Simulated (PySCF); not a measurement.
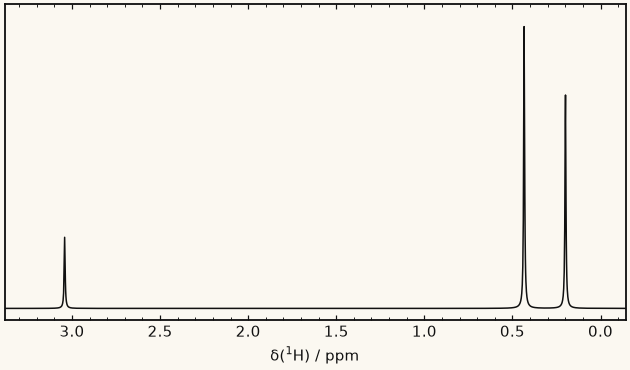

GIAO shifts, PBE0/pcSseg-1 in PySCF 2.14.0, at a GFN2-xTB geometry (no frequency check), against TMS for ¹H computed at the same level. Gas phase, fully decoupled, line heights follow the number of nuclei, widths are arbitrary (no quadrupolar broadening); values of one conformer, averaged over methyl-type rotors and exact or near symmetry.

### Which molecule was computed?
A. C₇H₉F, SMILES F[C@@]12C=C[C@@H](CC1)C2
B. C₃H₃FO₂, SMILES O=C1OC[C@H]1F
C. C₆H₁₀ (spirohexane), SMILES C1CC2(C1)CC2
D. C₃H₈Si, SMILES C[SiH]1CC1

Option D. Its ¹H signals: 3.04 (1 H), 0.43 (4 H), 0.20 (3 H) ppm.

Known limits of this run: the tight-binding geometry is rougher than a DFT one and adds to the error.

Timing: 4 timed runs behind this (PBE0/pcSseg-1 NMR shielding; inputs of 9 to 17 atoms) took 8.8 to 32 s of wall time each, on one thread of various Arm Neoverse processors. The hosts were shared, so the times are rough.
